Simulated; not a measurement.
# A look at B₂O₃ glass

A B₂O₃ glass at 1.96 g/cm³. The cell comes from a melt at 3000 K, run with Guillot and Sator's pair potential (2007) with the boron terms of Wang and co-workers (2018) and cooled to 300 K at 100 K/ps; the structure is a snapshot at 300 K. The frame is the periodic cell; solids at its faces reach over the edge.

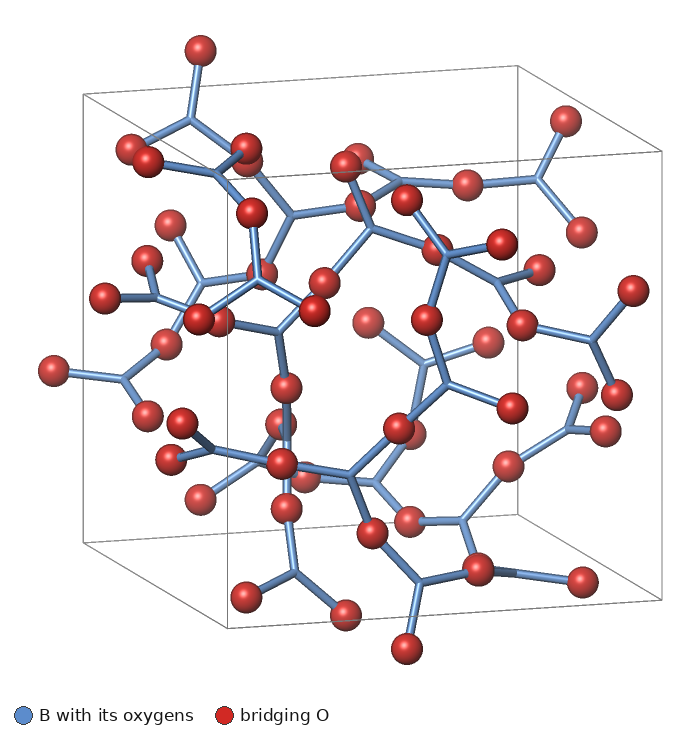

Sticks lead from each B atom to its oxygens. All 39 oxygens bridge: they belong to two or more such atoms. Neighbouring groups share one corner each, never an edge. Real B₂O₃ glass holds many flat rings of three boron atoms (boroxol rings); in this cell there are none.

Values given without a source come from calculations.

Cost of the run (SCF, PBE, B2O3, 65 atoms, k-mesh 1×1×1, cutoff 420 eV): 1.6 s of wall time on 16 threads of Arm Neoverse V2, shared host.
